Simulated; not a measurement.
**Nd (charge +0.5): atomic calculation**

- system: Z = 60.5 with 60 electrons in the configuration [Xe] 4f4 6s2 (4f5/2: 4).
- method: Dirac Kohn-Sham, BLYP, spin-unpolarised, spherical densities, point nucleus (the in-house radial solver)

## Results in brief

| quantity | value |
| --- | --- |
| outcome | converged |
| total energy | −9827.9748 hartree |
| kinetic energy | 10614.7468 hartree |
| electron–nucleus energy | −24016.4055 hartree |
| Hartree energy | 3800.5933 hartree |
| exchange–correlation energy | −226.909286 hartree |
| radius at density 0.001 e/bohr³ | 5.14 bohr |
| SCF iterations | 13 |
| hardware | 1 CPU thread, shared host |

## The input
```
Z 60.5
configuration [Xe] 4f4 6s2
relativity Dirac
functional b88,lyp
spin unpolarised
j_filling energy
nucleus point
c 137.035999084
```

Energies in input and log are in hartree, lengths in bohr.

## Log
```
1s1/2   1   2.0000       -1623.57174405
2s1/2   1   2.0000        -263.36959641
2p1/2   1   2.0000        -249.29910393
2p3/2   1   4.0000        -229.45219737
3s1/2   1   2.0000         -57.47512125
3p1/2   1   2.0000         -51.45625903
3p3/2   1   4.0000         -47.48097306
3d3/2   1   4.0000         -37.00961979
3d5/2   1   6.0000         -36.14919080
4s1/2   1   2.0000         -11.61847315
4p1/2   1   2.0000          -9.33791040
4p3/2   1   4.0000          -8.47011171
4d3/2   1   4.0000          -4.72062853
4d5/2   1   6.0000          -4.56658023
4f5/2   1   4.0000          -0.29897833
4f7/2   1   0.0000          -0.28201426
5s1/2   1   2.0000          -1.70081955
5p1/2   1   2.0000          -1.08273296
5p3/2   1   4.0000          -0.96202535
6s1/2   1   2.0000          -0.23189283
Etot -9827.974753197412
Ekin 10614.746826694067
Encl -24016.405544029578
Eh 3800.5932502640203
Exc -226.90928612592165
err 1.026553609884694e-08
it 13
```

## Orbitals

| orbital | occupation | energy (eV) | ⟨r⟩ (bohr) | outer maximum (bohr) |
| --- | --- | --- | --- | --- |
| 1s | 2 | −44179.6 | 0.02340 | 0.0149 |
| 2s | 2 | −7166.7 | 0.09945 | 0.0848 |
| 2p1/2 | 2 | −6783.8 | 0.08332 | 0.0644 |
| 2p3/2 | 4 | −6243.7 | 0.08978 | 0.0699 |
| 3s | 2 | −1564.0 | 0.2630 | 0.241 |
| 3p1/2 | 2 | −1400.2 | 0.2527 | 0.228 |
| 3p3/2 | 4 | −1292.0 | 0.2652 | 0.240 |
| 3d3/2 | 4 | −1007.1 | 0.2366 | 0.192 |
| 3d5/2 | 6 | −983.670 | 0.2406 | 0.195 |
| 4s | 2 | −316.155 | 0.5996 | 0.559 |
| 4p1/2 | 2 | −254.097 | 0.6153 | 0.566 |
| 4p3/2 | 4 | −230.483 | 0.6437 | 0.591 |
| 4d3/2 | 4 | −128.455 | 0.6905 | 0.605 |
| 4d5/2 | 6 | −124.263 | 0.7006 | 0.614 |
| 5s | 2 | −46.282 | 1.443 | 1.30 |
| 5p1/2 | 2 | −29.463 | 1.624 | 1.42 |
| 5p3/2 | 4 | −26.178 | 1.714 | 1.49 |
| 4f5/2 | 4 | −8.136 | 1.016 | 0.642 |
| 4f7/2 | 0 | −7.674 | 1.031 | 0.647 |
| 6s | 2 | −6.310 | 4.000 | 3.48 |

## Slater integrals of the outer shells (hartree)

```tsv
integral	value
F0(6s1/2,6s1/2)	0.2253
F0(6s1/2,4f5/2)	0.2922
G3(6s1/2,4f5/2)	0.0124
F0(6s1/2,5p3/2)	0.2797
G1(6s1/2,5p3/2)	0.0227
F0(6s1/2,5p1/2)	0.2813
G1(6s1/2,5p1/2)	0.0193
F0(6s1/2,4f7/2)	0.2919
```

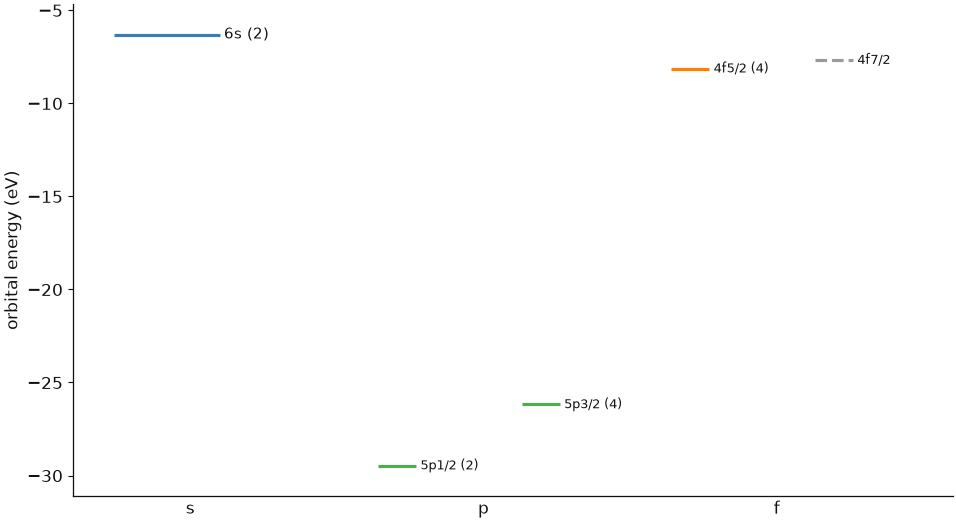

The outer levels are drawn (occupations in brackets, the lower j at the left of each column, empty levels dashed). The highest occupied level is 6s at −6.31 eV. From the top down the occupied levels run 6s (−6.31 eV), 4f5/2 (−8.14 eV), 5p3/2 (−26.2 eV), 5p1/2 (−29.5 eV). The lowest empty level drawn is 4f7/2 at −7.67 eV, below the highest occupied one, so this filling isn't the aufbau one. Spin-orbit splittings: 4f 0.462 eV, 5p 3.28 eV. The order isn't aufbau: the empty 4f7/2 level lies under the highest occupied one.

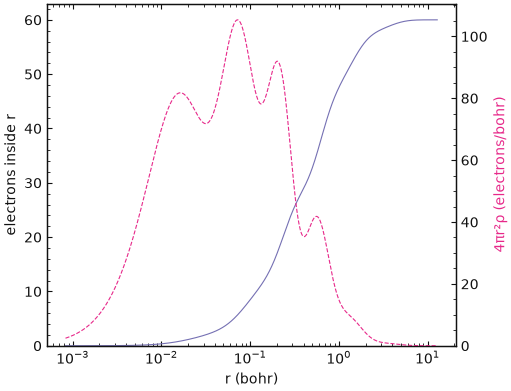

The number of electrons inside radius r (solid) and the radial density 4πr²ρ (dashed). The count levels off at 60 electrons. Half of them lie within 0.430 bohr, 90 % within 1.64 bohr and 99 % within 4.59 bohr. The radial density has minima at 0.0316, 0.133 and 0.406 bohr, where the count stands at 2.0, 11.2 and 29.1; these part the shells that the density resolves.

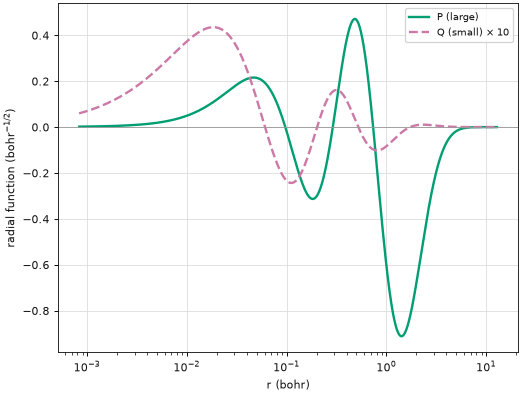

The large and small radial components of the 5p1/2 spinor. The spinor has κ = 1: the large component has l = 1 and 3 radial nodes (r = 0.0970, 0.290 and 0.737 bohr), the small one has l = 0. The small component carries 0.018 % of the norm; ⟨r⟩ = 1.62 bohr and the eigenvalue is −29.5 eV.

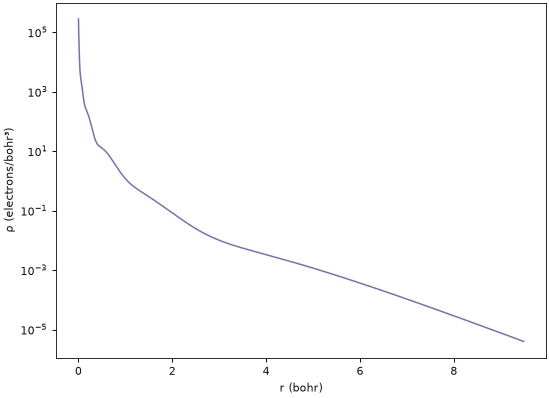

The electron density ρ(r) on a logarithmic scale. The density falls from 280000 electrons/bohr³ at the inner end (r = 0.00083 bohr) to 0.001 at r = 5.14 bohr, a common measure of the size of an atom or ion. The highest occupied orbital, 6s (⟨r⟩ = 4.00 bohr, −6.31 eV), is also the most diffuse and sets the fall-off far out: over the last part drawn ln ρ falls by 1.3 per bohr, against 2√(−2ε) = 1.4 for the pure exponential. The steps in the slope mark the shells; the radial density has its minima at 0.032, 0.13 and 0.41 bohr.

The run behind this took 0.15 s of wall time on one thread (processor not recorded).
